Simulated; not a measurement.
# Ti3Pd: one candidate structure

Aim: relax Ti3Pd from this start, TiAl3 (D0_22) type (I4/mmm, No. 139), and see where it ends.

Program: an electronic-structure code. Level of theory: DFT PBE, scalar-relativistic, plane waves, PAW. These are calculated values, not measurements.

### Step 1. The system as given

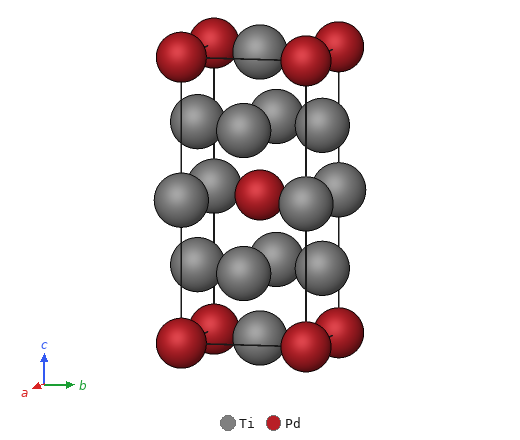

Start, viewed slightly off an axis; titanium grey, palladium red. Atoms on the faces are drawn again on the opposite ones. The cell drawn here is the conventional one.

Structure file:

```
Ti Pd
1.0
    -1.93661    1.93661    4.32593
     1.93661   -1.93661    4.32593
     1.93661    1.93661   -4.32593
Ti Pd
3 1
Direct
  0.50000 0.50000 0.00000
  0.25000 0.75000 0.50000
  0.75000 0.25000 0.50000
  0.00000 0.00000 0.00000
```

### Step 2. Quick check of gap, pressure and forces

File input.yaml:

```yaml
crystal:
  lattice:
    - [-1.9366083681, 1.9366083681, 4.3259303807]
    - [1.9366083681, -1.9366083681, 4.3259303807]
    - [1.9366083681, 1.9366083681, -4.3259303807]
  atoms:
    - { symbol: Ti, position: [0.5, 0.5, 0.0] }
    - { symbol: Ti, position: [0.25, 0.75, 0.5] }
    - { symbol: Ti, position: [0.75, 0.25, 0.5] }
    - { symbol: Pd, position: [0.0, 0.0, 0.0] }
basis:
  ecutwfc: 420
kpoints:
  mp_grid: { grid: [6, 6, 6] }
hamiltonian:
  xc: pbe
scf:
  occupations: { method: gaussian, width: 0.1 }
  lower_state_search: "off"
output:
  forces: true
  stress: true
  eigenvalues: true
```

Run with:

```bash
> dft run input.yaml --threads 1 --pin off --max-ram 2560MiB --backend cpu --events-out ev --progress --plain --runs-dir out
```

Log (excerpt; [...] marks lines left out):

```text
Warning: RAYON_NUM_THREADS=1 ignored (pool sized by the plan → 1); use --threads N
[...]
Pseudopotentials: kind: paw
Pseudopotential: Ti, paw, valence charge 12, recommended cutoff 420 eV (normal), Ti.paw
Pseudopotential: Pd, paw, valence charge 18, recommended cutoff 420 eV (normal), Pd.paw
Functional definition: PBE
[...]
Crystal: 4 atoms, lattice volume = 64.897 Å³
Basis set: ecut = 420 eV, 1299 PW (Γ), exchange–correlation on 72×72×72 points (8 copies of the dense FFT grid, shifted against one another)
Bands: 33, of which v1, the nominal top of the filled ones, is band 27 counted from 1 (26 counted from 0)
Symmetry: 16 space group operations
Space group: I4/mmm (ITA 139), of the structure as read, at distance tolerance 4.0e-5 Å
[...]
SCF converged after 6 iterations
Free energy (F): -14472.785758 eV
[...]
E sigma→0 (E₀):  -14472.770552 eV
Entropy (-TS):   -0.030412 eV (-7.603 meV/atom)
Fermi energy:    15.345235 eV
[...]
--- Forces (eV/Å), atoms counted from 1 ---
  atom   1  Ti     0.00000000     0.00000000    -0.00000000
  atom   2  Ti     0.00000000     0.00000000     0.00000000
  atom   3  Ti     0.00000000    -0.00000000     0.00000000
  atom   4  Pd     0.00000000     0.00000000     0.00000000
[...]
--- Stress (GPa, compression-positive) ---
        0.240947       0.000000      -0.000000
        0.000000       0.240947      -0.000000
        0.000000       0.000000       4.687879
  P = ⅓ Tr σ = 1.7233 GPa (17.233 kbar)
--- Band table (eV; the first three rows and the last of 30) ---
[...]
```

Run time: 1.7 s. Hardware: 1 thread of Intel Xeon 6975P-C (Granite Rapids), shared host; peak memory 0.41 GiB.

From the probe: pressure 1.7 GPa, largest force 0.00 eV/Å, gap on this mesh none (metal). By this gap the next run takes a mesh of 16×16×16.

[end of part 1 of 3]
